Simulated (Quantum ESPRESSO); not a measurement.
**Run report: Ta4NiO11, relaxation of cell and atoms (part 1 of 3)**

Ta4NiO11 (F-43m, 16 atoms in the cell), computed with Kohn-Sham DFT of a periodic cell, PBE, SSSP 1.3 efficiency PBE, spin-polarised (Quantum ESPRESSO 7.5).

The structure was built on a prototype by a generator; it need not be a known phase.

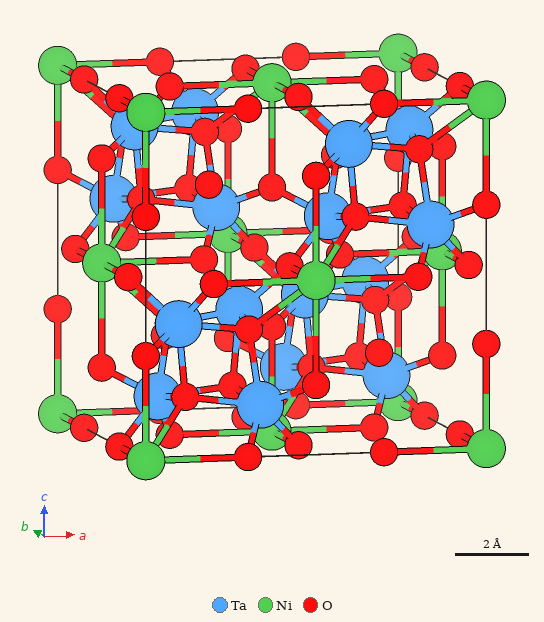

The structure as given in the input (ball-and-stick view of the cell 4 times as large as that of the calculation, set on its symmetry axes, seen slightly off an axis). An atom can appear more than once, as a periodic image.

### Input file
```
&CONTROL
  calculation = 'vc-relax'
  prefix = 'pwscf'
  outdir = './tmp'
  pseudo_dir = './pseudo'
  tprnfor = .true.
  tstress = .true.
  disk_io = 'low'
  nstep = 40
  forc_conv_thr = 0.0004
  etot_conv_thr = 1d-05
/
&SYSTEM
  ibrav = 0
  nat = 16
  ntyp = 3
  ecutwfc = 55
  ecutrho = 440
  nbnd = 89
  occupations = 'smearing'
  smearing = 'fd'
  degauss = 0.00367493
  nspin = 2
  starting_magnetization(1) = 0
  starting_magnetization(2) = 0.0556
  starting_magnetization(3) = 0
/
&ELECTRONS
  conv_thr = 3.2d-09
  electron_maxstep = 120
  mixing_beta = 0.3
/
&IONS
  ion_dynamics = 'bfgs'
/
&CELL
  cell_dynamics = 'bfgs'
  press = 0
  press_conv_thr = 0.3
/
ATOMIC_SPECIES
Ta   180.9479 Ta_pbe_v1.uspp.F.UPF
Ni    58.6934 ni_pbe_v1.4.uspp.F.UPF
O     15.9990 O.pbe-n-kjpaw_psl.0.1.UPF
CELL_PARAMETERS angstrom
   0.0000000000    4.8671500000    4.8671500000
   4.8671500000    0.0000000000    4.8671500000
   4.8671500000    4.8671500000    0.0000000000
ATOMIC_POSITIONS crystal
Ta     0.6300700000    0.1098000000    0.6300700000
Ta     0.6300700000    0.6300700000    0.6300700000
Ta     0.1098000000    0.6300700000    0.6300700000
Ta     0.6300700000    0.6300700000    0.1098000000
Ni     0.0000000000    0.0000000000    0.0000000000
O      0.2500000000    0.2500000000    0.2500000000
O      0.8434600000    0.4696200000    0.8434600000
O      0.8434600000    0.8434600000    0.8434600000
O      0.4696200000    0.8434600000    0.8434600000
O      0.8434600000    0.8434600000    0.4696200000
O      0.3002300000    0.6997700000    0.6997700000
O      0.6997700000    0.3002300000    0.3002300000
O      0.6997700000    0.6997700000    0.3002300000
O      0.3002300000    0.3002300000    0.6997700000
O      0.3002300000    0.6997700000    0.3002300000
O      0.6997700000    0.3002300000    0.6997700000
K_POINTS automatic
4 4 4 0 0 0
```

Machine: 8 threads of Intel Xeon (Granite Rapids), 64 GiB of memory available, shared host.

Command:
```bash
OMP_NUM_THREADS=1 mpirun -n 8 pw.x -nk 2 -in pw.in > pw.out
```

### Output
```
This program is part of the open-source Quantum ESPRESSO suite
     for quantum simulation of materials; please cite
         "P. Giannozzi et al., J. Phys.:Condens. Matter 21 395502 (2009);
         "P. Giannozzi et al., J. Phys.:Condens. Matter 29 465901 (2017);
         "P. Giannozzi et al., J. Chem. Phys. 152 154105 (2020);
          URL
     in publications or presentations arising from this work. More details at

     file O.pbe-n-kjpaw_psl.0.1.UPF: wavefunction(s)  2P renormalized
     Message from routine setup:
     using ibrav=0 with symmetry is DISCOURAGED, use correct ibrav instead

     K-points division:     npool     =       2
     Subspace diagonalization in iterative solution of the eigenvalue problem:
     a serial algorithm will be used

     --------------------
     sticks:   dense  smooth     PW     G-vecs:    dense   smooth      PW
     Min        1284     640    175                60711    21461    3095
     Max        1285     641    176                60714    21464    3098
     Sum        5137    2563    703               242849    85851   12387

     Using Slab Decomposition

     bravais-lattice index     =            0
     lattice parameter (alat)  =      13.0073  a.u.
     unit-cell volume          =    1556.1476 (a.u.)^3
     number of atoms/cell      =           16
     number of atomic types    =            3
     number of electrons       =       136.00
     number of Kohn-Sham states=           89
     kinetic-energy cutoff     =      55.0000  Ry
     charge density cutoff     =     440.0000  Ry
     scf convergence threshold =      3.2E-09
     mixing beta               =       0.3000
     number of iterations used =            8  plain     mixing
     energy convergence thresh.=      1.0E-05
     force convergence thresh. =      4.0E-04
     press convergence thresh. =      3.0E-01
     Exchange-correlation= SLA  PW   PBX  PBC
                           (   1   4   3   4   0   0   0)
     nstep                     =           40

     celldm(1)=  13.007343  celldm(2)=   0.000000  celldm(3)=   0.000000
     celldm(4)=   0.000000  celldm(5)=   0.000000  celldm(6)=   0.000000

     crystal axes: (cart. coord. in units of alat)
               a(1) = (   0.000000   0.707107   0.707107 )
               a(2) = (   0.707107   0.000000   0.707107 )
               a(3) = (   0.707107   0.707107   0.000000 )

     reciprocal axes: (cart. coord. in units 2 pi/alat)
               b(1) = ( -0.707107  0.707107  0.707107 )
               b(2) = (  0.707107 -0.707107  0.707107 )
               b(3) = (  0.707107  0.707107 -0.707107 )

     PseudoPot. # 1 for Ta read from file:
     Ta_pbe_v1.uspp.F.UPF
     Pseudo is Ultrasoft + core correction, Zval = 13.0
     Generated by new atomic code, or converted to UPF format
     Using radial grid of  921 points,  7 beta functions with:
                l(1) =   0
                l(2) =   0
                l(3) =   1
                l(4) =   1
                l(5) =   2
                l(6) =   2
                l(7) =   3
     Q(r) pseudized with  6 coefficients,  rinner =    1.300   1.300   1.300
                                                       1.300   1.300   1.300
                                                       1.300

     PseudoPot. # 2 for Ni read from file:
     ni_pbe_v1.4.uspp.F.UPF
     Pseudo is Ultrasoft + core correction, Zval = 18.0
     Generated by new atomic code, or converted to UPF format
     Using radial grid of  865 points,  6 beta functions with:
                l(1) =   0
                l(2) =   0
                l(3) =   1
                l(4) =   1
                l(5) =   2
                l(6) =   2
     Q(r) pseudized with 10 coefficients,  rinner =    0.980   0.980   0.980
                                                       0.980   0.980

     PseudoPot. # 3 for O  read from file:
     O.pbe-n-kjpaw_psl.0.1.UPF
     Pseudo is Projector augmented-wave + core cor, Zval =  6.0
     Generated using "atomic" code by A. Dal Corso  v.5.0.99 svn rev. 10869
     Shape of augmentation charge: BESSEL
     Using radial grid of 1095 points,  4 beta functions with:
                l(1) =   0
                l(2) =   0
                l(3) =   1
                l(4) =   1
     Q(r) pseudized with 0 coefficients

     atomic species   valence    mass     pseudopotential
     Ta               13.00   180.94790     Ta( 1.00)
     Ni               18.00    58.69340     Ni( 1.00)
     O                 6.00    15.99900     O ( 1.00)

     Starting magnetic structure
     atomic species   magnetization
     Ta              0.000
     Ni              0.056
     O               0.000

      6 Sym. Ops. (no inversion) found

   Cartesian axes

     site n.     atom                  positions (alat units)
         1        Ta     tau(   1) = (   0.5231671   0.8910535   0.5231671  )
         2        Ta     tau(   2) = (   0.8910535   0.8910535   0.8910535  )
         3        Ta     tau(   3) = (   0.8910535   0.5231671   0.5231671  )
         4        Ta     tau(   4) = (   0.5231671   0.5231671   0.8910535  )
         5        Ni     tau(   5) = (   0.0000000   0.0000000   0.0000000  )
         6        O      tau(   6) = (   0.3535534   0.3535534   0.3535534  )
         7        O      tau(   7) = (   0.9284878   1.1928326   0.9284878  )
         8        O      tau(   8) = (   1.1928326   1.1928326   1.1928326  )
         9        O      tau(   9) = (   1.1928326   0.9284878   0.9284878  )
        10        O      tau(  10) = (   0.9284878   0.9284878   1.1928326  )
        11        O      tau(  11) = (   0.9896242   0.7071068   0.7071068  )
        12        O      tau(  12) = (   0.4245893   0.7071068   0.7071068  )
        13        O      tau(  13) = (   0.7071068   0.7071068   0.9896242  )
        14        O      tau(  14) = (   0.7071068   0.7071068   0.4245893  )
        15        O      tau(  15) = (   0.7071068   0.4245893   0.7071068  )
        16        O      tau(  16) = (   0.7071068   0.9896242   0.7071068  )

     number of k points=    13  Fermi-Dirac smearing, width (Ry)=  0.0037
                       cart. coord. in units 2pi/alat
        k(    1) = (   0.0000000   0.0000000   0.0000000), wk =   0.0156250
        k(    2) = (   0.1767767   0.1767767  -0.1767767), wk =   0.0937500
        k(    3) = (  -0.3535534  -0.3535534   0.3535534), wk =   0.0468750
        k(    4) = (   0.3535534   0.0000000   0.0000000), wk =   0.0937500
        k(    5) = (  -0.1767767  -0.5303301   0.5303301), wk =   0.1875000
        k(    6) = (   0.0000000  -0.3535534   0.3535534), wk =   0.0937500
        k(    7) = (  -0.7071068   0.0000000   0.0000000), wk =   0.0468750
        k(    8) = (  -0.7071068   0.3535534   0.0000000), wk =   0.0937500
        k(    9) = (   0.1767767   0.1767767   0.1767767), wk =   0.0312500
        k(   10) = (  -0.3535534  -0.3535534  -0.3535534), wk =   0.0156250
        k(   11) = (   0.5303301  -0.1767767   0.5303301), wk =   0.0937500
        k(   12) = (  -0.5303301  -0.5303301  -0.1767767), wk =   0.0937500
        k(   13) = (   0.3535534   0.0000000   0.3535534), wk =   0.0937500

     Dense  grid:   242849 G-vectors     FFT dimensions: (  90,  90,  90)

     Smooth grid:    85851 G-vectors     FFT dimensions: (  64,  64,  64)

     Check: negative core charge=   -0.000002
     Generating pointlists ...
     new r_m :   0.1147 (alat units)  1.4926 (a.u.) for type    1
     new r_m :   0.1582 (alat units)  2.0574 (a.u.) for type    2
     new r_m :   0.1147 (alat units)  1.4926 (a.u.) for type    3

     Initial potential from superposition of free atoms

     starting charge     133.9955, renormalised to     136.0000

     negative rho (up, down):  1.929E-01 1.929E-01
     Starting wfcs are  109 randomized atomic wfcs
     Checking if some PAW data can be deallocated...

     Self-consistent Calculation

     iteration #  1     ecut=    55.00 Ry     beta= 0.30
     Davidson diagonalization with overlap
     ethr =  1.00E-02,  avg # of iterations =  2.0

     negative rho (up, down):  1.944E-01 1.944E-01

     total energy              =   -1368.15818599 Ry
     estimated scf accuracy    <       9.06462920 Ry

     total magnetization       =    -0.01 Bohr mag/cell
     absolute magnetization    =     0.11 Bohr mag/cell

     iteration #  2     ecut=    55.00 Ry     beta= 0.30
     Davidson diagonalization with overlap
     ethr =  6.67E-03,  avg # of iterations =  2.0

     negative rho (up, down):  1.948E-01 1.948E-01

     total energy              =   -1364.18272998 Ry
     estimated scf accuracy    <      59.30648727 Ry

     total magnetization       =     0.05 Bohr mag/cell
     absolute magnetization    =     0.07 Bohr mag/cell

     iteration #  3     ecut=    55.00 Ry     beta= 0.30
     Davidson diagonalization with overlap
     ethr =  6.67E-03,  avg # of iterations =  2.0

     negative rho (up, down):  1.964E-01 1.964E-01

     total energy              =   -1370.32094647 Ry
     estimated scf accuracy    <       3.79872781 Ry

     total magnetization       =    -0.13 Bohr mag/cell
     absolute magnetization    =     0.23 Bohr mag/cell

     iteration #  4     ecut=    55.00 Ry     beta= 0.30
     Davidson diagonalization with overlap
     ethr =  2.79E-03,  avg # of iterations =  1.0

     negative rho (up, down):  1.980E-01 1.979E-01

     total energy              =   -1370.01136113 Ry
     estimated scf accuracy    <       2.72960146 Ry

     total magnetization       =    -0.55 Bohr mag/cell
     absolute magnetization    =     0.63 Bohr mag/cell

     iteration #  5     ecut=    55.00 Ry     beta= 0.30
     Davidson diagonalization with overlap
     ethr =  2.01E-03,  avg # of iterations =  1.0

     negative rho (up, down):  1.984E-01 1.984E-01

     total energy              =   -1369.97819132 Ry
     estimated scf accuracy    <       1.67020883 Ry

     total magnetization       =    -1.85 Bohr mag/cell
     absolute magnetization    =     1.91 Bohr mag/cell

     iteration #  6     ecut=    55.00 Ry     beta= 0.30
     Davidson diagonalization with overlap
     ethr =  1.23E-03,  avg # of iterations =  1.0

     negative rho (up, down):  1.987E-01 1.987E-01

     total energy              =   -1369.89875811 Ry
     estimated scf accuracy    <       1.25421734 Ry

     total magnetization       =     1.48 Bohr mag/cell
     absolute magnetization    =     1.85 Bohr mag/cell

     iteration #  7     ecut=    55.00 Ry     beta= 0.30
     Davidson diagonalization with overlap
     ethr =  9.22E-04,  avg # of iterations =  2.5

     negative rho (up, down):  1.992E-01 1.992E-01

     total energy              =   -1369.95859979 Ry
     estimated scf accuracy    <       1.38928218 Ry

     total magnetization       =    -1.93 Bohr mag/cell
     absolute magnetization    =     1.97 Bohr mag/cell

     iteration #  8     ecut=    55.00 Ry     beta= 0.30
     Davidson diagonalization with overlap
     ethr =  9.22E-04,  avg # of iterations =  2.6

     negative rho (up, down):  2.003E-01 2.003E-01

     total energy              =   -1369.99700118 Ry
     estimated scf accuracy    <       1.37061574 Ry

     total magnetization       =    -1.95 Bohr mag/cell
     absolute magnetization    =     2.01 Bohr mag/cell

     iteration #  9     ecut=    55.00 Ry     beta= 0.30
     Davidson diagonalization with overlap
     ethr =  9.22E-04,  avg # of iterations =  3.6

     negative rho (up, down):  2.002E-01 2.002E-01

     total energy              =   -1370.03581223 Ry
     estimated scf accuracy    <       3.35490466 Ry

     total magnetization       =    -2.70 Bohr mag/cell
     absolute magnetization    =     2.82 Bohr mag/cell

     iteration # 10     ecut=    55.00 Ry     beta= 0.30
     Davidson diagonalization with overlap
     ethr =  9.22E-04,  avg # of iterations =  1.0

     negative rho (up, down):  2.001E-01 2.001E-01

     total energy              =   -1370.03425921 Ry
     estimated scf accuracy    <       2.86760091 Ry

     total magnetization       =    -2.82 Bohr mag/cell
     absolute magnetization    =     2.93 Bohr mag/cell

[... 159 further cycles ...]
     iteration # 88     ecut=    55.00 Ry     beta= 0.30
     Davidson diagonalization with overlap
     ethr =  4.59E-09,  avg # of iterations =  1.0

     negative rho (up, down):  2.010E-01 2.010E-01

     total energy              =   -1369.90850525 Ry
     estimated scf accuracy    <       0.00000538 Ry

     total magnetization       =    -0.12 Bohr mag/cell
     absolute magnetization    =     2.42 Bohr mag/cell

     iteration # 89     ecut=    55.00 Ry     beta= 0.30
     Davidson diagonalization with overlap
     ethr =  3.96E-09,  avg # of iterations =  1.0

     negative rho (up, down):  2.010E-01 2.010E-01

     total energy              =   -1369.90850535 Ry
     estimated scf accuracy    <       0.00000010 Ry

     total magnetization       =    -0.12 Bohr mag/cell
     absolute magnetization    =     2.42 Bohr mag/cell

     iteration # 90     ecut=    55.00 Ry     beta= 0.30
     Davidson diagonalization with overlap
     ethr =  7.58E-11,  avg # of iterations =  2.1

     negative rho (up, down):  2.010E-01 2.010E-01

     total energy              =   -1369.90850537 Ry
     estimated scf accuracy    <       0.00000007 Ry

     total magnetization       =    -0.12 Bohr mag/cell
     absolute magnetization    =     2.42 Bohr mag/cell

     iteration # 91     ecut=    55.00 Ry     beta= 0.30
     Davidson diagonalization with overlap
     ethr =  5.08E-11,  avg # of iterations =  1.9

     negative rho (up, down):  2.010E-01 2.010E-01

     total energy              =   -1369.90850538 Ry
     estimated scf accuracy    <       0.00000002 Ry

     total magnetization       =    -0.12 Bohr mag/cell
     absolute magnetization    =     2.42 Bohr mag/cell

     iteration # 92     ecut=    55.00 Ry     beta= 0.30
     Davidson diagonalization with overlap
     ethr =  1.17E-11,  avg # of iterations =  2.2

     negative rho (up, down):  2.010E-01 2.010E-01

     total energy              =   -1369.90850539 Ry
     estimated scf accuracy    <       0.00000001 Ry
```

The PBE cell relaxation behind this (16 atoms in its input) took 16 min of wall time on 8 MPI ranks of Intel Xeon 6975P-C (Granite Rapids). The machine was shared with other jobs.
